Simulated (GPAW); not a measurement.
**STM contrast on 1T-CdCl2 monolayer**

What would a tunnelling microscope show on 1T-CdCl2 monolayer?

Main program and level: GPAW 26.7.0; GPAW, PAW setups; layer in a repeated cell with vacuum, relaxation of atoms and in-plane cell, in the first sound run; inputs show where later runs differ.

### Step 1. The starting structure

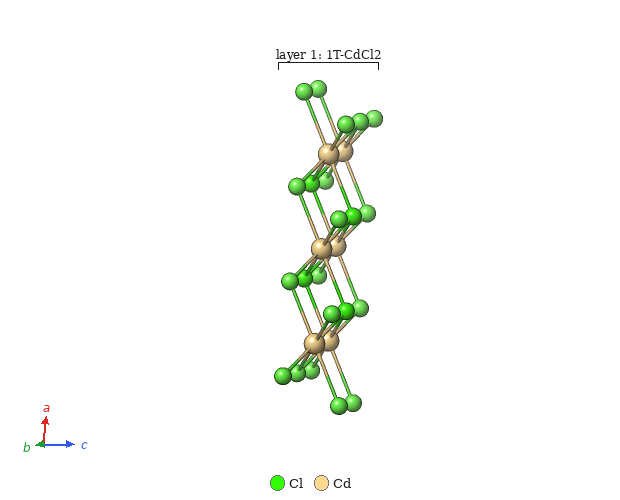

Start, viewed from the side, with the c axis across the page; chlorine green, cadmium orange. 2×1×1 cells are drawn. Some periodic images of atoms are drawn too.

The cell holds 3 atoms: 2 Cl and 1 Cd. Cell: a = 3.910 Å, b = 3.910 Å, c = 15.789 Å, α = 90.0°, β = 90.0°, γ = 120.0°. Vacuum lies along c.

Coordinates:

```cif
data_structure
_symmetry_space_group_name_H-M 'P 1'
_symmetry_Int_Tables_number 1
_cell_length_a 3.9100
_cell_length_b 3.9100
_cell_length_c 15.7889
_cell_angle_alpha 90.000
_cell_angle_beta 90.000
_cell_angle_gamma 120.000
_cell_volume 209.04
loop_
_atom_site_label
_atom_site_type_symbol
_atom_site_fract_x
_atom_site_fract_y
_atom_site_fract_z
_atom_site_occupancy
Cl1 Cl 0.66667 0.33333 0.44335 1
Cd2 Cd 0.00000 0.00000 0.50000 1
Cl3 Cl 0.33333 0.66667 0.55665 1
```

### Step 2. Relaxing the atoms

The atoms are relaxed first, since the surface dipole, and with it the work function, follows the positions of the outer layers.

Input file run.py:

```python
import json
import numpy as np
from ase import Atoms
from ase.filters import FrechetCellFilter
from ase.optimize import BFGS
from gpaw import GPAW, PW

slab = Atoms(
    ['Cl', 'Cd', 'Cl'],
    positions=[
        [1.95500, 1.12872, 7.00000],
        [0.00000, 0.00000, 7.89443],
        [-0.00000, 2.25744, 8.78885]],
    cell=[[3.91, 0.0, 0.0], [-1.955, 3.38616, 0.0], [0.0, 0.0, 15.7889]],
    pbc=[True, True, True])

slab.calc = GPAW(mode=PW(600), xc='PBE', kpts={'size': (9, 9, 1), 'gamma': True},
                 occupations={'name': 'fermi-dirac', 'width': 0.05}, nbands='160%',
                 convergence={'density': 1e-05}, maxiter=200,
                 symmetry={'tolerance': 1e-3}, txt='slab.txt')
result = {}
# The in-plane cell is free; stress needs a cell that repeats along all three vectors
path = []
opt = BFGS(FrechetCellFilter(slab, mask=[1, 1, 0, 0, 0, 1]), maxstep=0.2)
opt.attach(lambda: path.append((slab.get_potential_energy(), slab.positions.tolist(), slab.get_forces().tolist())))
result['relaxed'] = bool(opt.run(fmax=0.02, steps=45))
result['path'] = path
result['cell'] = slab.cell.tolist()
print('in-plane lattice', slab.cell.cellpar().round(4)[[0, 1, 5]])
energy = slab.get_potential_energy()
fermi = slab.calc.get_fermi_level()
v = slab.calc.get_electrostatic_potential().mean((0, 1)) - fermi
n = slab.calc.get_pseudo_density().mean((0, 1))
L = slab.cell[2, 2]
z = np.arange(len(v)) * L / len(v)
low, high = slab.positions[:, 2].min(), slab.positions[:, 2].max()
below, above = np.interp([low - 4.8, high + 4.8], z, v)
slopes = [np.interp(x, z, np.gradient(v, z)) for x in (low - 4.8, high + 4.8)]
eps = np.array([[slab.calc.get_eigenvalues(k, s) for k in range(len(slab.calc.get_ibz_k_points()))]
                for s in range(slab.calc.get_number_of_spins())]) - fermi
top, bottom = eps[eps < 0].max(), eps[eps > 0].min()
dipole = slab.get_dipole_moment()[2]
print(f'energy {energy:.4f} eV, Fermi level {fermi:.4f} eV, dipole {dipole:.5f} e A')
print(f'potential 4.8 A off the faces, from the Fermi level: lower {below:.4f} eV, upper {above:.4f} eV')
print(f'slope of the potential there: lower {slopes[0]:.5f}, upper {slopes[1]:.5f} eV/A')
print(f'nearest levels on the mesh: {top:.4f} and {bottom:.4f} eV')
print('magnetic moment', round(slab.get_magnetic_moment(), 3))
result.update(energy=energy, fermi=fermi, dipole=dipole, below=below, above=above, slopes=slopes, edges=[top, bottom],
              z=z.tolist(), v=v.tolist(), n=n.tolist(), positions=slab.positions.tolist(),
              forces=slab.get_forces(apply_constraint=False).tolist(), moments=slab.get_magnetic_moments().tolist())
json.dump(result, open('result.json', 'w'))
```

On the command line:

```console
$ OMP_NUM_THREADS=1 OPENBLAS_NUM_THREADS=1 python run.py
```

The program printed:

```text
Step          Energy          fmax
BFGS:    0       -5.892117        3.969153
BFGS:    1       -6.634639        2.916591
BFGS:    2       -7.494414        1.147809
BFGS:    3       -7.607204        0.628132
BFGS:    4       -7.636478        0.491552
BFGS:    5       -7.657203        0.608174
BFGS:    6       -7.701400        0.716377
BFGS:    7       -7.759981        0.685135
BFGS:    8       -7.817105        0.450596
BFGS:    9       -7.849329        0.144930
BFGS:   10       -7.853020        0.009534
in-plane lattice [  3.8914   3.8914 120.    ]
energy -7.8530 eV, Fermi level -3.5034 eV, dipole -0.00053 e A
potential 4.8 A off the faces, from the Fermi level: lower 6.8390 eV, upper 6.8405 eV
slope of the potential there: lower -0.00045, upper -0.00043 eV/A
nearest levels on the mesh: -1.1832 and 2.7186 eV
magnetic moment 0.0
```

Wall time 4.2 min (1 thread of Intel Xeon Platinum 8375C at 2.90GHz (Ice Lake), shared host); peak memory 0.33 GiB.

This step gave:

```yaml
dipole_along_the_normal: -5.27e-4 e·Å
levels_nearest_the_fermi_level_on_the_mesh: -1.183, 2.719 eV from the Fermi level
```

The electrostatic potential energy of an electron (without an applied field's), less the Fermi level, planar mean by z:

```
z (Å)  electrostatic potential energy of an electron (without an applied field's), less the Fermi level, planar mean (eV)
    0                                                                                                                6.84
    2                                                                                                                6.84
    4                                                                                                                6.83
    6                                                                                                              -0.513
    8                                                                                                               -9.93
   10                                                                                                                3.08
   12                                                                                                                6.84
   14                                                                                                                6.84
```

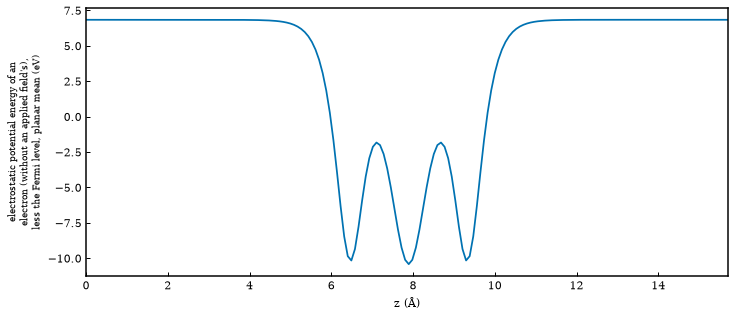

Electrostatic potential energy of an electron (without an applied field's), less the Fermi level, planar mean, plotted against z.

Pseudo valence density, planar mean against z:

```
z (Å)  pseudo valence density, planar mean (e/Å³)
    2                                           0
    4                                      5.9e-4
    6                                       0.309
    8                                       0.848
   10                                       0.207
   12                                      3.0e-4
   14                                           0
```

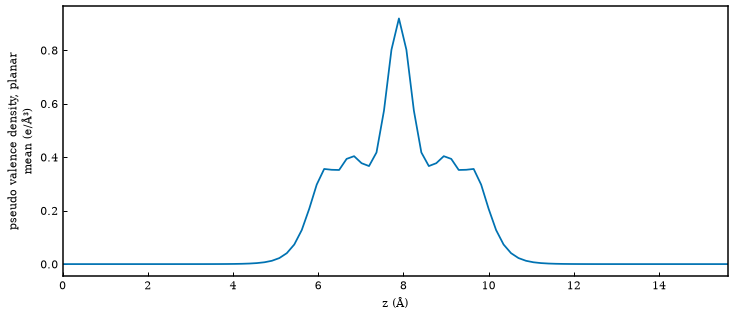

Pseudo valence density, planar mean against z.

The relaxation lowered the energy of the cell by 1.96 eV (energies extrapolated to zero smearing; the optimiser's log prints free energies). The largest force left on a free atom is 0.0068 eV/Å.

### Step 3. Plane waves, PBE

With the geometry fixed, the planar mean of the potential gives the vacuum level on each side.

This step: GPAW, PAW setups; slab in vacuum (GPAW 26.7.0).

The cell differs from the one that the last finished run ended in (c 15.789 → 16.883 Å).

Input file run.py:

```python
import json
import numpy as np
from ase import Atoms
from ase.dft.stm import STM
from gpaw import GPAW, PW

slab = Atoms(
    ['Cl', 'Cd', 'Cl'],
    positions=[
        [1.94569, 1.12334, 7.00000],
        [-0.00000, -0.00000, 8.44155],
        [-0.00000, 2.24669, 9.88309]],
    cell=[[3.89137, -0.0, 0.0], [-1.94569, 3.37003, 0.0], [0.0, 0.0, 16.8831]],
    pbc=[True, True, False])

slab.calc = GPAW(mode=PW(400), xc='PBE', kpts={'size': (9, 9, 1), 'gamma': True},
                 occupations={'name': 'fermi-dirac', 'width': 0.05}, nbands='160%',
                 convergence={'density': 1e-05}, maxiter=200,
                 poissonsolver={'dipolelayer': 'xy'},
                 symmetry={'tolerance': 1e-3}, txt='slab.txt')
result = {}
energy = slab.get_potential_energy()
fermi = slab.calc.get_fermi_level()
v = slab.calc.get_electrostatic_potential().mean((0, 1)) - fermi
n = slab.calc.get_pseudo_density().mean((0, 1))
L = slab.cell[2, 2]
z = np.arange(len(v)) * L / len(v)
low, high = slab.positions[:, 2].min(), slab.positions[:, 2].max()
below, above = np.interp([low - 4.8, high + 4.8], z, v)
slopes = [np.interp(x, z, np.gradient(v, z)) for x in (low - 4.8, high + 4.8)]
eps = np.array([[slab.calc.get_eigenvalues(k, s) for k in range(len(slab.calc.get_ibz_k_points()))]
                for s in range(slab.calc.get_number_of_spins())]) - fermi
top, bottom = eps[eps < 0].max(), eps[eps > 0].min()
dipole = slab.get_dipole_moment()[2]
print(f'energy {energy:.4f} eV, Fermi level {fermi:.4f} eV, dipole {dipole:.5f} e A')
print(f'potential 4.8 A off the faces, from the Fermi level: lower {below:.4f} eV, upper {above:.4f} eV')
print(f'slope of the potential there: lower {slopes[0]:.5f}, upper {slopes[1]:.5f} eV/A')
print(f'nearest levels on the mesh: {top:.4f} and {bottom:.4f} eV')
print('magnetic moment', round(slab.get_magnetic_moment(), 3))
result.update(energy=energy, fermi=fermi, dipole=dipole, below=below, above=above, slopes=slopes, edges=[top, bottom],
              z=z.tolist(), v=v.tolist(), n=n.tolist(), positions=slab.positions.tolist(),
              forces=slab.get_forces(apply_constraint=False).tolist(), moments=slab.get_magnetic_moments().tolist())

# Images need the states of the whole zone, up to time reversal
slab.calc = slab.calc.fixed_density(symmetry={'point_group': False}, txt='states.txt', nbands='250%',
                                    convergence={'bands': 'CBM+1.8'})
stm = STM(slab)
result['stm'] = []
for bias in [-2.0, -1.0, 1.5]:
    height = high + 3.0
    current = stm.get_averaged_current(bias, height)
    x, y, h = stm.scan(bias, current)
    i, f = divmod(height / L * stm.ldos.shape[2], 1)
    I = abs((1 - f) * stm.ldos[:, :, int(i)] + f * stm.ldos[:, :, int(i) + 1])
    print(f'bias {bias} V: mean current at 3.0 A {current:.4e}, corrugation {np.ptp(h):.4f} A')
    result['stm'].append(dict(bias=bias, current=current, h=(h - high).tolist(), I=I.tolist()))
json.dump(result, open('result.json', 'w'))
```

The program printed:

```text
energy -7.6898 eV, Fermi level -2.6700 eV, dipole -0.00016 e A
potential 4.8 A off the faces, from the Fermi level: lower 5.7904 eV, upper 5.7915 eV
slope of the potential there: lower -0.00003, upper 0.00003 eV/A
nearest levels on the mesh: -2.2318 and 1.6671 eV
magnetic moment 0.0
bias -2.0 V: mean current at 3.0 A 0.0000e+00, corrugation 0.0000 A
bias -1.0 V: mean current at 3.0 A 0.0000e+00, corrugation 0.0000 A
bias 1.5 V: mean current at 3.0 A 0.0000e+00, corrugation 0.0000 A
```

Run time: 50 s. Hardware: 1 thread; peak memory 0.34 GiB.

Numbers from this step:

```yaml
dipole_along_the_normal: -1.57e-4 e·Å
levels_nearest_the_fermi_level_on_the_mesh: -2.232, 1.667 eV from the Fermi level
upper_work_function: 5.791 eV
lower_work_function: 5.790 eV
upper_ionisation_energy: 8.023 eV
```

Table of electrostatic potential energy of an electron (without an applied field's), less the Fermi level, planar mean by z:

```
z (Å)  electrostatic potential energy of an electron (without an applied field's), less the Fermi level, planar mean (eV)
    0                                                                                                                5.79
    1                                                                                                                5.79
    2                                                                                                                5.79
    3                                                                                                                5.79
    4                                                                                                                5.79
    5                                                                                                                5.75
    6                                                                                                                4.56
    7                                                                                                               -11.0
    8                                                                                                               -6.01
    9                                                                                                               -4.35
   10                                                                                                               -9.79
   11                                                                                                                4.96
   12                                                                                                                5.76
   13                                                                                                                5.79
   14                                                                                                                5.79
   15                                                                                                                5.79
   16                                                                                                                5.79
```

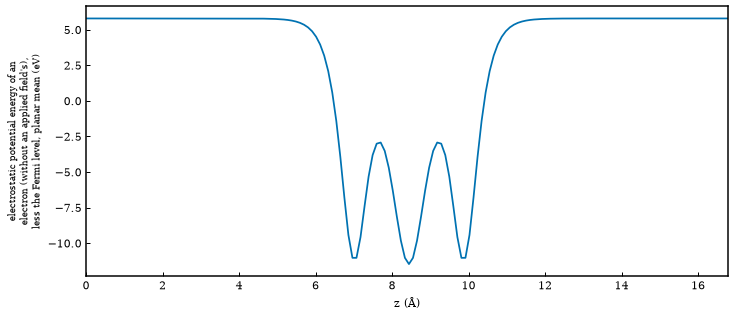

Electrostatic potential energy of an electron (without an applied field's), less the Fermi level, planar mean against z.

The pseudo valence density, planar mean by z:

```
z (Å)  pseudo valence density, planar mean (e/Å³)
    3                                      3.9e-6
    4                                      9.4e-5
    5                                     0.00274
    6                                      0.0809
    7                                       0.352
    8                                       0.485
    9                                       0.419
   10                                       0.352
   11                                      0.0534
   12                                     0.00182
   13                                      6.8e-5
```

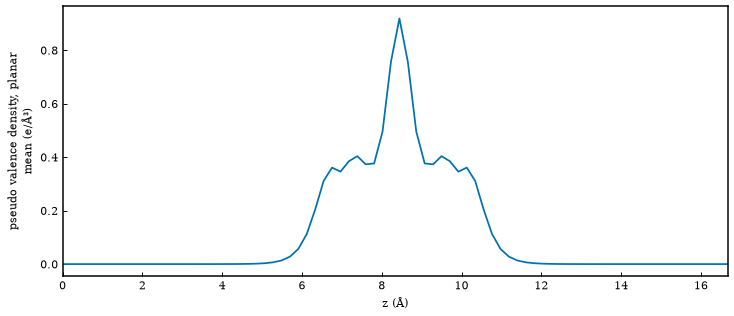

Pseudo valence density, planar mean against z.

The layer is gapped, so the Fermi level lies somewhere inside the gap, set by smearing and numerics, and these work functions are no property of the material; the band edges below the vacuum level are. The potential is flat to 2.9e-5 eV/Å where it is read, so the vacuum is wide enough. At -2, -1 and 1.5 V the search found no usable constant-current contour near the set height, since the window lies inside the gap and carries no current, so the printed corrugation is no image; it is left out.

### Step 4. A changed run

One more run, with changed settings.

Edit run.py of step 3 so:

```diff
@@ -3,3 +3,2 @@
 from ase import Atoms
-from ase.dft.stm import STM
 from gpaw import GPAW, PW
@@ -16,4 +15,4 @@
 slab.calc = GPAW(mode=PW(400), xc='PBE', kpts={'size': (9, 9, 1), 'gamma': True},
-                 occupations={'name': 'fermi-dirac', 'width': 0.05}, nbands='160%',
-                 convergence={'density': 1e-05}, maxiter=200,
+                 occupations={'name': 'fermi-dirac', 'width': 1.0}, nbands='160%',
+                 convergence={'density': 1e-05}, maxiter=75,
                  poissonsolver={'dipolelayer': 'xy'},
@@ -42,16 +41,2 @@
               forces=slab.get_forces(apply_constraint=False).tolist(), moments=slab.get_magnetic_moments().tolist())
-
-# Images need the states of the whole zone, up to time reversal
-slab.calc = slab.calc.fixed_density(symmetry={'point_group': False}, txt='states.txt', nbands='250%',
-                                    convergence={'bands': 'CBM+1.8'})
-stm = STM(slab)
-result['stm'] = []
-for bias in [-2.0, -1.0, 1.5]:
-    height = high + 3.0
-    current = stm.get_averaged_current(bias, height)
-    x, y, h = stm.scan(bias, current)
-    i, f = divmod(height / L * stm.ldos.shape[2], 1)
-    I = abs((1 - f) * stm.ldos[:, :, int(i)] + f * stm.ldos[:, :, int(i) + 1])
-    print(f'bias {bias} V: mean current at 3.0 A {current:.4e}, corrugation {np.ptp(h):.4f} A')
-    result['stm'].append(dict(bias=bias, current=current, h=(h - high).tolist(), I=I.tolist()))
 json.dump(result, open('result.json', 'w'))
```

The program printed:

```text
energy -7.1591 eV, Fermi level -2.1911 eV, dipole -0.00016 e A
potential 4.8 A off the faces, from the Fermi level: lower 5.4063 eV, upper 5.4074 eV
slope of the potential there: lower -0.02679, upper 0.02679 eV/A
nearest levels on the mesh: -2.9049 and 1.0672 eV
magnetic moment 0.0
```

Elapsed: 20 s, on 1 thread; peak memory 0.19 GiB.

The run finished. A setting was moved off its sound value on purpose, so it serves as a test and not as the result.

The fault put into the input: a smearing of electronvolts (width = 1.0).

### Step 5. Results

* work function, both faces (Fermi level placed in the gap by the smearing): 5.79 eV
* ionisation energy from the upper face (highest filled level on the mesh): 8.02 eV
* electron affinity from the upper face (lowest empty Kohn-Sham level on the mesh): 4.12 eV
* dipole along the normal: -1.6e-4 e Å, near the numerical noise

In words: With plane waves and PBE the ionisation energy from the upper face is 8.02 eV and the Kohn-Sham electron affinity 4.12 eV. The levels nearest the Fermi level on the mesh lie 3.90 eV apart, so the slab is gapped there: the smearing puts the Fermi level inside the gap, and from either face the ionisation energy is the work function plus 2.2 eV. Both are Kohn-Sham levels on the mesh, and semilocal gaps are too small, so the affinity tends to come out too large and the ionisation energy too small. The layer's cell and atoms come from the relaxation; spin-orbit coupling and temperature are left out.

[Logs are printed without paths, hosts, clocks, repeated set-up lines and the standing remarks that a program may print on its own settings, such as how far it seeks lower states.]

[Hosts, paths, dates, database ids (printed as entryN), source tags and the programs' standing remarks are cut or masked in the printed files.]
